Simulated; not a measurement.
# Geometry relaxation, with input and output: WH$_{7}$SF (part 1 of 2)

WH$_{7}$SF, computed with RKS PBE0-D4/def2-SVP.

It belongs to a series of runs on one base structure; here: end point B relaxed. Figures and captions count atoms from 1; the log counts them from 0 in places.

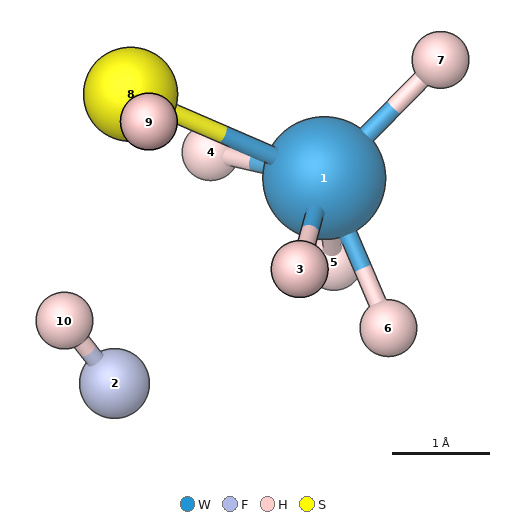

Figure 1. The structure as given in the input (ball-and-stick view, seen at a tilt; atoms are numbered from 1 in the order of the input). Sticks mark near contacts. Bond lengths as drawn: F–H 0.93 Å, H–S 1.36 Å, H–W 1.66 to 1.72 Å and S–W 2.40 Å.

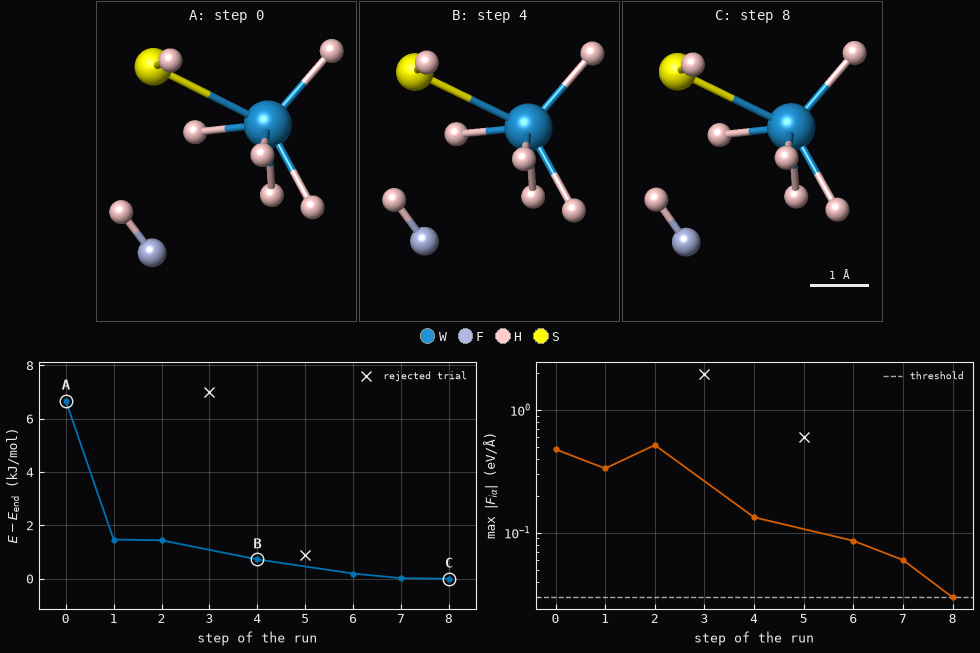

Figure 2. Frames of the relaxation (ball-and-stick view, seen at a tilt) above the curves, on which the letters mark them (the first geometry is step 0 here and step 1 in the log).

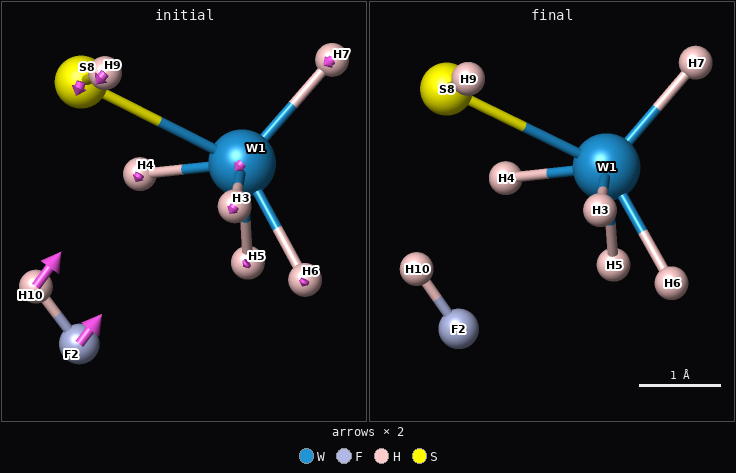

Figure 3. Before (left) and after (right) the relaxation, at one scale (ball-and-stick view, seen at a tilt). The pink arrows give the displacements, magnified 2 times. The energy falls by 6.68 kJ/mol in 8 geometry steps. The largest force component goes from 0.48 to 0.03 eV/Å. The line search rejected the trial steps at points 3, 5 (counted from 0) and went back. H10 moves most after the best rigid fit: 0.27 Å. Largest moves by element: H 0.27 Å, F 0.23 Å, S 0.09 Å, W 0.07 Å. Distances before and after: W1–S8 2.400 → 2.365 Å, F2–H10 0.925 → 0.939 Å. (Atoms are counted from 1 in the order of the input.)

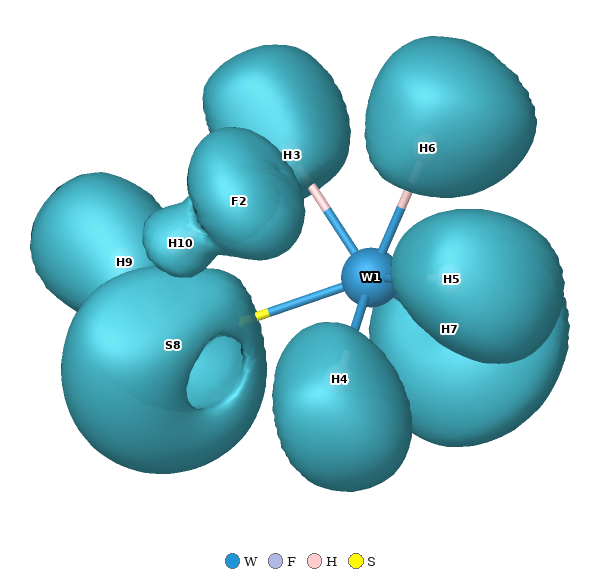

Figure 4. Isosurface of the ELF at 0.8 (cyan), seen from the side. Core shells and regions of very low density are left out. Values along some short contacts: W1···F2 (2.75 Å): the ELF is only about 0.05 between them. W–S (2.36 Å): the ELF peaks at about 0.90 in the valence shell of S, 0.9 Å from its nucleus, and is about 0.50 at the midpoint.

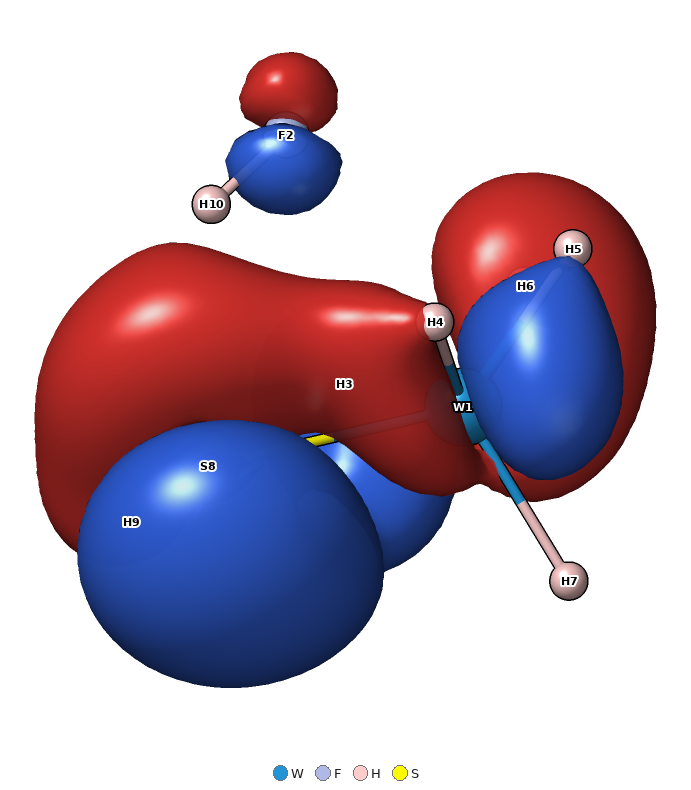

Figure 5. The HOMO at ±0.08 Å⁻³ᐟ² (blue and red are the two phases), seen face on. It lies mainly on S8 (45 %), W1 (25 %) and H6 (10 %). Its energy is −7.93 eV.

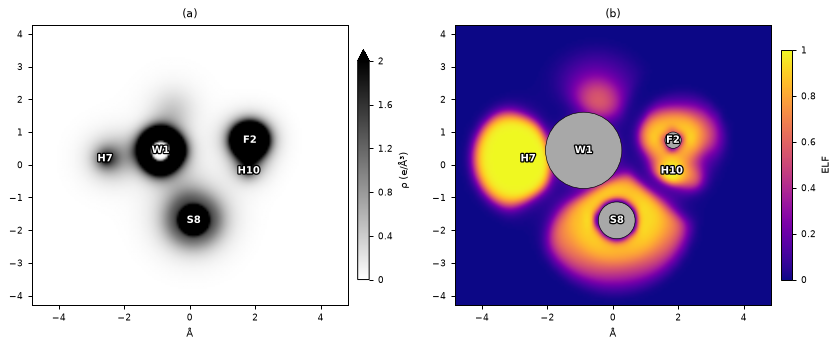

Figure 6. (a) total electron density; (b) ELF on the plane of atoms H7, W1 and S8. Grey discs, where drawn, cover atomic cores. Atoms in the plane: W, F, H and S. W1···F2 (2.75 Å): ρ is about 0.13 e/Å³ halfway; the ELF is only about 0.05 between them.

The input and output of the run follow.

### Input
```yaml
crystal:
  periodic: [false, false, false]
  atoms:
    - { symbol: W, position_ang: [0.305224, 0.24339, -0.385399] }
    - { symbol: F, position_ang: [-0.09172, 0.099329, 2.631039] }
    - { symbol: H, position_ang: [1.455343, -0.636004, 0.43168] }
    - { symbol: H, position_ang: [-0.579082, 1.466124, 0.32636] }
    - { symbol: H, position_ang: [-1.273947, -0.094395, 0.071014] }
    - { symbol: H, position_ang: [-0.092591, -1.320693, 0.098621] }
    - { symbol: H, position_ang: [0.523164, 0.359944, -2.08708] }
    - { symbol: S, position_ang: [1.757313, 1.874199, 0.610732] }
    - { symbol: H, position_ang: [2.940701, 1.215047, 0.666417] }
    - { symbol: H, position_ang: [0.515195, 0.79746, 2.618116] }
basis:
  gaussian: { orbitals: def2-SVP }
hamiltonian:
  xc: pbe0
  dispersion: d4
relax:
  f_tol: 0.03
  max_steps: 50
output:
  orbitals: {}
```

Launched with:
```bash
dft run input.yaml --threads 2 --pin off --max-ram 3072MiB --backend cpu --events-out ev --progress --plain --runs-dir out
```

### What the program printed
```
The last accepted step is kept in [file] (removed where the run ends without a failure and the disk answers)
Engine: dft, aarch64-unknown-linux-gnu
Functional definition: PBE0
  parameter a = 0.25
  parameter kappa = 0.804
  parameter beta = 0.06672455060314922
  exchange = (1 - a)*pbe_x(kappa = kappa, mu = beta*pi^2/3) + a*exact_x
  correlation = pbe_c(beta = beta)
1057 factors; integrals over basis functions are off by at most 3.2e-4 eV
mean field evaluation 1: about -15475.7686 eV, gradient 3.0e1 eV
mean field evaluation 2: about -15474.9384 eV, gradient 3.9e1 eV
mean field evaluation 4: about -15477.4368 eV, gradient 4.0e0 eV
mean field evaluation 8: about -15477.5223 eV, gradient 1.5e-1 eV
mean field evaluation 16: about -15477.5224 eV, gradient 1.7e-4 eV
mean field -15477.52238163 eV, -568.7884564835 hartree, gradient 6.9e-5 eV, S^2 0.000000; 0 other end points of the search recorded, 0 dependent functions left out
the calculation of the forces begins
reference -15477.52242480 eV, -568.7884580700 hartree; 23, 23 occupied and 76, 76 virtual orbitals, 1057 factors
relax step   1: F+E_penalty+E_count = -15477.70964717 eV  Δ(F+E_penalty+E_count) = +0.000e0 eV  max|allowed force component| = 4.782e-1 eV/Å  Δτ_max = 0.0000 Å  (29 SCF iters, accepted)
these checks for a lower state are left out or cut short: starts, cluster_reference, orbital_swaps, neighbouring_geometries, increment
1057 factors; integrals over basis functions are off by at most 3.9e-4 eV
mean field -15477.57219924 eV, -568.7902872467 hartree, gradient 1.9e-5 eV, S^2 0.000000; 0 other end points of the search recorded, 0 dependent functions left out
the calculation of the forces begins
reference -15477.57224372 eV, -568.7902888814 hartree; 23, 23 occupied and 76, 76 virtual orbitals, 1057 factors
relax step   2: F+E_penalty+E_count = -15477.76361326 eV  Δ(F+E_penalty+E_count) = -5.397e-2 eV  max|allowed force component| = 3.341e-1 eV/Å  Δτ_max = 0.1949 Å  (33 SCF iters, accepted)
these checks for a lower state are left out or cut short: starts, cluster_reference, orbital_swaps, neighbouring_geometries, increment
1057 factors; integrals over basis functions are off by at most 3.6e-4 eV
mean field evaluation 32: about -15477.5721 eV, gradient 8.4e-6 eV
mean field -15477.57212750 eV, -568.7902846104 hartree, gradient 8.4e-6 eV, S^2 0.000000; 0 other end points of the search recorded, 0 dependent functions left out
the calculation of the forces begins
reference -15477.57217192 eV, -568.7902862428 hartree; 23, 23 occupied and 76, 76 virtual orbitals, 1057 factors
relax step   3: F+E_penalty+E_count = -15477.76391853 eV  Δ(F+E_penalty+E_count) = -3.053e-4 eV  max|allowed force component| = 5.182e-1 eV/Å  Δτ_max = 0.1280 Å  (33 SCF iters, accepted)
these checks for a lower state are left out or cut short: starts, cluster_reference, orbital_swaps, neighbouring_geometries, increment
1057 factors; integrals over basis functions are off by at most 3.7e-4 eV
mean field -15477.51482338 eV, -568.7881787230 hartree, gradient 1.7e-5 eV, S^2 0.000000; 0 other end points of the search recorded, 0 dependent functions left out
the calculation of the forces begins
reference -15477.51486832 eV, -568.7881803745 hartree; 23, 23 occupied and 76, 76 virtual orbitals, 1057 factors
relax step   4: F+E_penalty+E_count = -15477.70640032 eV  Δ(F+E_penalty+E_count) = +5.752e-2 eV  max|allowed force component| = 1.977e0 eV/Å  Δτ_max = 0.1676 Å  (32 SCF iters, rejected (line search))
these checks for a lower state are left out or cut short: starts, cluster_reference, orbital_swaps, neighbouring_geometries, increment
1057 factors; integrals over basis functions are off by at most 3.3e-4 eV
mean field -15477.57958468 eV, -568.7905586568 hartree, gradient 1.7e-5 eV, S^2 0.000000; 0 other end points of the search recorded, 0 dependent functions left out
the calculation of the forces begins
reference -15477.57962949 eV, -568.7905603036 hartree; 23, 23 occupied and 76, 76 virtual orbitals, 1057 factors
relax step   5: F+E_penalty+E_count = -15477.77134901 eV  Δ(F+E_penalty+E_count) = -7.430e-3 eV  max|allowed force component| = 1.336e-1 eV/Å  Δτ_max = 0.0838 Å  (32 SCF iters, accepted)
these checks for a lower state are left out or cut short: starts, cluster_reference, orbital_swaps, neighbouring_geometries, increment
1057 factors; integrals over basis functions are off by at most 3.7e-4 eV
mean field -15477.57780800 eV, -568.7904933649 hartree, gradient 1.5e-5 eV, S^2 0.000000; 0 other end points of the search recorded, 0 dependent functions left out
the calculation of the forces begins
reference -15477.57785273 eV, -568.7904950089 hartree; 23, 23 occupied and 76, 76 virtual orbitals, 1057 factors
relax step   6: F+E_penalty+E_count = -15477.76959215 eV  Δ(F+E_penalty+E_count) = +1.757e-3 eV  max|allowed force component| = 6.080e-1 eV/Å  Δτ_max = 0.0986 Å  (33 SCF iters, rejected (line search))
these checks for a lower state are left out or cut short: starts, cluster_reference, orbital_swaps, neighbouring_geometries, increment
1057 factors; integrals over basis functions are off by at most 3.7e-4 eV
mean field -15477.58491341 eV, -568.7907544841 hartree, gradient 1.7e-5 eV, S^2 0.000000; 0 other end points of the search recorded, 0 dependent functions left out
the calculation of the forces begins
reference -15477.58495816 eV, -568.7907561283 hartree; 23, 23 occupied and 76, 76 virtual orbitals, 1057 factors
```

Timing: the PBE0-D4/def2-SVP relaxation behind this (10 atoms in its input) took 27 s of wall time on 2 threads of Arm Neoverse V2, with a peak memory of 0.21 GiB. The host was shared, and the program was a development build.
